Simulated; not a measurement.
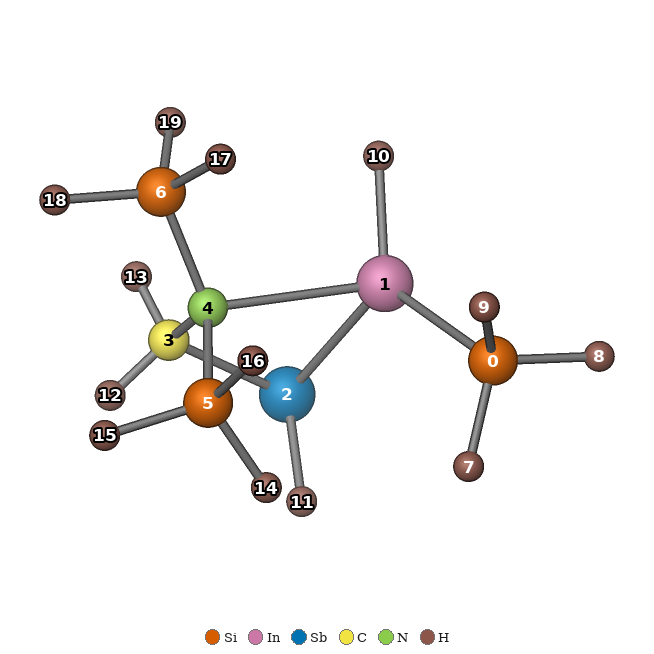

The picture shows the input geometry. Atoms are numbered from 0, in the order of the input.

Input file:

```yaml
crystal:
  periodic: [false, false, false]
  atoms:
    - {symbol: Si, position_ang: [3.017925, -0.863311, 0.411932]}
    - {symbol: In, position_ang: [1.170597, -0.446514, -1.336535]}
    - {symbol: Sb, position_ang: [-0.977477, -2.204936, -1.797675]}
    - {symbol: C, position_ang: [-1.864512, -0.445690, -0.794527]}
    - {symbol: N, position_ang: [-0.841517, 0.385636, -0.091264]}
    - {symbol: Si, position_ang: [-0.602746, -0.075107, 1.594844]}
    - {symbol: Si, position_ang: [-1.002639, 2.113850, -0.416762]}
    - {symbol: H, position_ang: [2.587016, -1.798576, 1.488453]}
    - {symbol: H, position_ang: [4.203862, -1.474013, -0.255921]}
    - {symbol: H, position_ang: [3.480102, 0.392570, 1.070193]}
    - {symbol: H, position_ang: [1.273463, 0.871168, -2.463957]}
    - {symbol: H, position_ang: [-0.697637, -3.009598, -0.312718]}
    - {symbol: H, position_ang: [-2.669356, -0.747271, -0.117803]}
    - {symbol: H, position_ang: [-2.322636, 0.138790, -1.596515]}
    - {symbol: H, position_ang: [-0.232022, -1.505751, 1.659196]}
    - {symbol: H, position_ang: [-1.863097, 0.143607, 2.355494]}
    - {symbol: H, position_ang: [0.475893, 0.790718, 2.128694]}
    - {symbol: H, position_ang: [0.219162, 2.780592, 0.093008]}
    - {symbol: H, position_ang: [-2.205606, 2.670559, 0.262328]}
    - {symbol: H, position_ang: [-1.148787, 2.283267, -1.880454]}
basis:
  gaussian: {orbitals: def2-SVP}
hamiltonian: {xc: {name: r2SCAN}, dispersion: rvv10}
md: {timestep: 0.5 fs, n_steps: 50, ensemble: nvt_langevin, temperature: 500, initial_velocities: maxwell_boltzmann, friction: 0.01, seed: 994}
```

Command:

```sh
dft run in.yaml --threads 4 --pin off --events-out ev --progress --plain --max-ram 46080MiB --backend cuda --devices 0, --max-vram 37GiB
```

Output (its end):

```
mean field -38069.57601066 eV, -1399.0311139062 hartree, gradient 2.4e-5 eV, S^2 0.000000; 1 other end points of the search recorded, 0 dependent functions left out
the calculation of the forces begins
reference -38069.57602710 eV, -1399.0311145105 hartree; 56, 56 occupied and 143, 143 virtual orbitals, 2304 factors
md step    50: t =    25.00 fs  T =   287.4 K  F+E_penalty+E_count = -38069.57601066 eV  E_kin = 0.743089 eV  (31 SCF iters)
Total energy: -38069.57602710 eV, -1399.0311145105 hartree
Atom 0 at     3.012041    -0.990115     0.263637 Å, force     0.749914     1.210570     0.370444 eV/Å
Atom 1 at     1.172612    -0.420306    -1.330657 Å, force    -0.769334     0.401436    -1.183606 eV/Å
Atom 2 at    -0.934520    -2.242046    -1.795570 Å, force    -0.298382    -0.565676     0.401556 eV/Å
Atom 3 at    -1.990588    -0.502109    -0.880504 Å, force     1.236407    -0.110823     0.433634 eV/Å
Atom 4 at    -0.953176     0.308980    -0.125794 Å, force    -0.037424     0.631557     0.391059 eV/Å
Atom 5 at    -0.660309     0.057497     1.603739 Å, force     1.414134    -0.642010     0.348872 eV/Å
Atom 6 at    -1.082852     2.106494    -0.217643 Å, force    -1.160248     0.561039    -0.239516 eV/Å
Atom 7 at     2.172428    -1.931297     1.062554 Å, force     0.538276    -0.090518     0.469757 eV/Å
Atom 8 at     4.369114    -1.489198    -0.174245 Å, force    -0.475617    -0.276754    -0.088588 eV/Å
Atom 9 at     3.427060     0.345231     0.953841 Å, force    -0.441342    -0.901958     0.035587 eV/Å
Atom 10 at     0.842310     0.867434    -2.531237 Å, force     0.286057    -0.250924     0.345428 eV/Å
Atom 11 at    -0.856732    -3.026565    -0.194139 Å, force     0.061764     0.372844    -0.611439 eV/Å
Atom 12 at    -2.824489    -0.858675    -0.278817 Å, force    -0.155304    -0.108379     0.698056 eV/Å
Atom 13 at    -2.452621     0.113117    -1.633658 Å, force    -0.087762     0.523755    -0.851166 eV/Å
Atom 14 at     0.011271    -1.229422     1.960665 Å, force    -0.006828    -0.035952    -0.281972 eV/Å
Atom 15 at    -1.860016     0.078199     2.381901 Å, force    -1.198113     0.179720     0.603872 eV/Å
Atom 16 at     0.279099     1.175258     2.035846 Å, force    -0.398203    -0.430008    -0.176985 eV/Å
Atom 17 at     0.024290     2.803788     0.467060 Å, force     0.413752    -0.109883    -0.201564 eV/Å
Atom 18 at    -2.308717     2.596003     0.599710 Å, force     0.454978    -0.344120    -0.600504 eV/Å
Atom 19 at    -1.174339     2.490571    -1.658832 Å, force    -0.126725    -0.013915     0.137073 eV/Å
Dipole moment:    -0.141014     0.228005     0.219816 e Å
```

The run converged.

Cost: the calculation behind this (20 atoms in its input) took 1.9 min of wall time on one NVIDIA H100 GPU, with 4 threads of AMD EPYC 7R13. The host and GPU were shared with other jobs. The program was a development build.
